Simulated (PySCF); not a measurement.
```xyz
17

C    -2.2600    1.3490    0.6353
O    -1.9567    0.7883    1.8977
C    -0.9658   -0.1235    1.9781
C    -0.1765   -0.6620    1.0531
O    -0.2211   -0.3739   -0.2902
Si    0.7466   -0.7274   -1.5285
Cl   -0.1342    0.2395   -3.0424
C     2.5052   -0.0142   -1.2621
Cl    3.2584   -0.8106    0.1537
H    -3.0646    2.0602    0.8158
H    -1.3982    1.8712    0.2151
H    -2.5963    0.5859   -0.0700
H    -0.8342   -0.4396    3.0032
H     0.5732   -1.3769    1.3513
H     0.8444   -2.1600   -1.7736
H     3.1722   -0.1886   -2.1028
H     2.5006    1.0534   -1.0438
```

Geometry: GFN2-xTB.

Computed with PBE0/pcSseg-1, SCF density, gas phase, non-relativistic in PySCF 2.14.0.

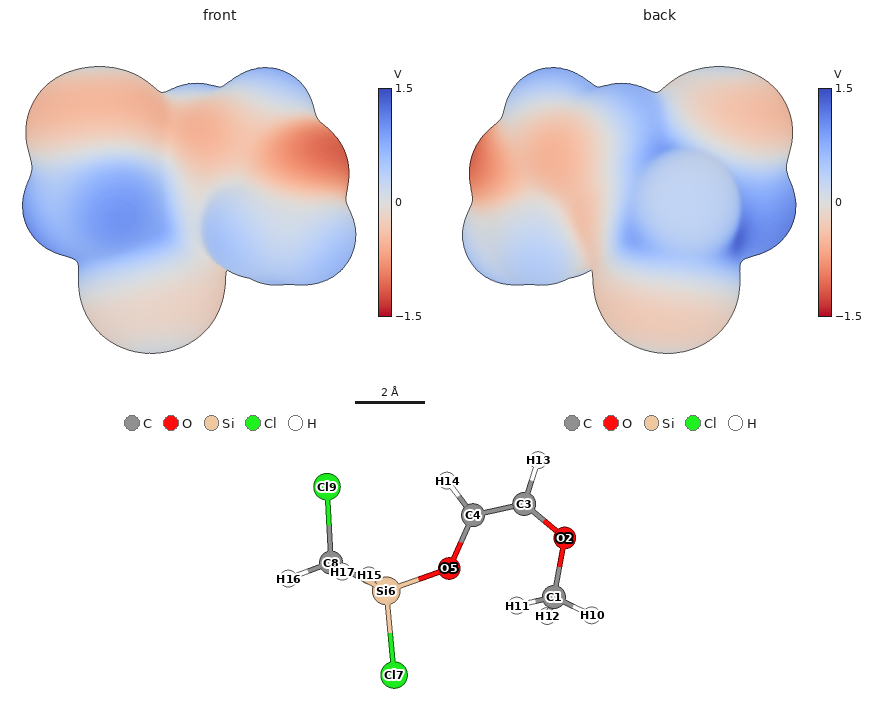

C4H8Cl2O2Si. The molecular electrostatic potential painted on the density surface at 0.001 e/bohr³, seen from the front and from behind; red is negative and blue positive. The bare structure is drawn below in the same view.

### Where is the surface potential most negative and most positive?

The most negative region (about −1.1 V) lies over O2, the most positive (about +1.1 V) over Si6. Cl9 shows a σ-hole: about +0.2 V at the tip opposite its bond, against about −0.3 V on its flanks. O2 is a likely acceptor of a hydrogen bond.

Cost: the PBE0/pcSseg-1 NMR shielding run behind this (17 atoms in its input) needed 97 s (wall time) on one thread of Arm Neoverse N1, with a peak memory of 0.93 GiB. The host was shared with other jobs, which can slow a run.
